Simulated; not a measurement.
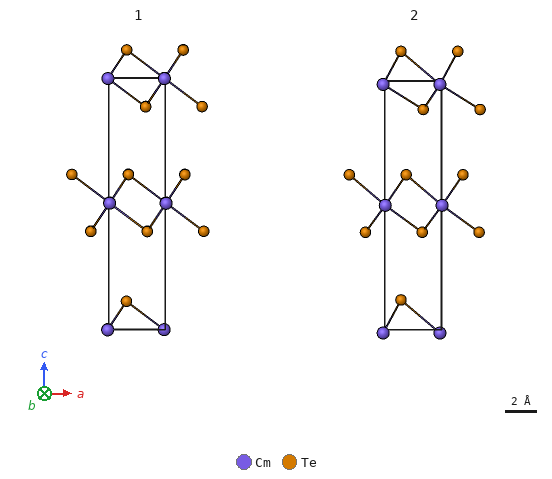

Two geometries of crystalline CmTe2 (built on the CdI2 type) (coarse preliminary run), drawn at one scale. One is the start of a relaxation, the other its converged end. The picture is a ball-and-stick view of the cell of the calculation, seen along the b axis.

These are results of DFT PBE+U, scalar-relativistic, plane waves, PAW, not measurements. Set-up: plane-wave cutoff 420 eV; k-point mesh 6 × 6 × 2; occupations gaussian; smearing width 0.05 eV; U Cm 4.0 eV; collinear spin; cell relaxed at fixed volume; force threshold 0.02 eV/Å; at most 80 steps.

Which geometry has the lower energy?

Answer. Structure 1 is the relaxed one. Case: atoms moved at random (sigma 0.15 Å), then relaxed at fixed volume. The atom that moves furthest relative to the cell is a Cm atom (0.21 Å along [1 0 1]). By element the largest moves are Cm 0.21 Å, Te 0.18 Å. The drawn cell changes at constant volume: a 4.343 → 4.318 Å (−0.6 %), b 4.343 → 4.321 Å (−0.5 %), c 16.456 → 16.643 Å (+1.1 %), α 90.0° → 89.4°, β 90.0° → 90.2°. Near-neighbour distances that change, for instance: Cm–Te 3.386 → 3.124 Å, Cm–Te 2.902 → 3.120 Å, Cm–Te 3.327 → 3.127 Å, Cm–Te 2.994 → 3.119 Å. Among the angles between lasting bonds that change: Te–Cm–Te 171.6° → 179.9°, Te–Cm–Te 79.8° → 87.5°, Cm–Te–Cm 79.8° → 87.5°. The space group stays P1 (No. 1). Over 2 accepted moves (3 points after the start) the energy falls by 56.7 meV per atom. The largest force component goes from 1.4 to 0.019 eV/Å. The pressure goes from −0.43 to −0.14 GPa. At 1 point the geometry stayed and the basis and grid were re-selected for the new cell (energy shift of less than 0.05 meV per atom at most each time). The run may lie on a higher electronic state than the lowest, so the end point isn't shown to be the ground-state structure. The run took 6.9 min on 2 threads of Arm Neoverse V2, with other jobs on the host, peak memory 1.4 GiB.
